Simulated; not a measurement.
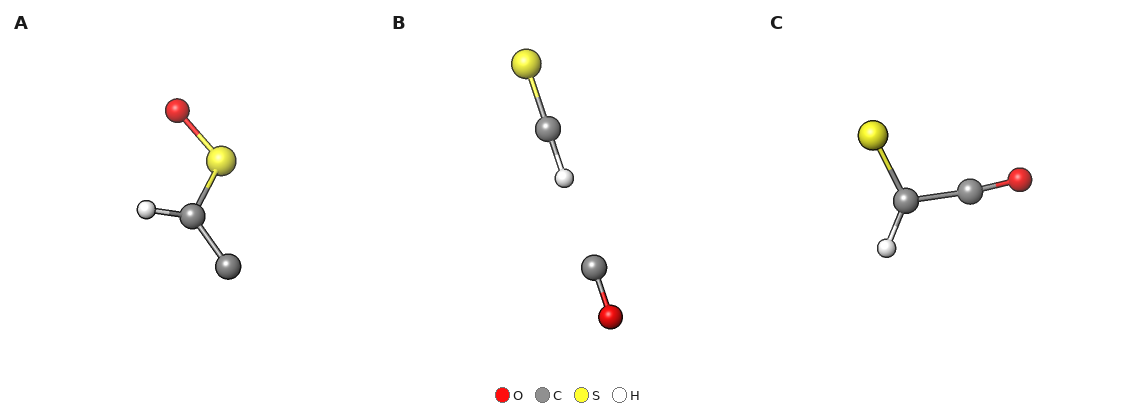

3 stationary structures of one formula. The species has charge +1 and is a spin singlet. Geometries: PBE0-D4/def2-TZVP. Electronic energies: RHF-CCSD(T) (frozen core)/def2-TZVPP, without zero-point energy. No frequency run is at hand to confirm each as a minimum.

Which is lowest in energy, and by how much?

B is lowest (C∞v); C lies 15.1 kJ/mol above it (Cs), A lies 444.5 kJ/mol above it (Cs).

Cost: 3 timed runs behind this (CCSD(T)/def2-TZVPP; inputs of 5 atoms) needed 8 to 22 s of wall time each, on 2 threads of Arm Neoverse V1. The hosts were shared, and the program was a development build.
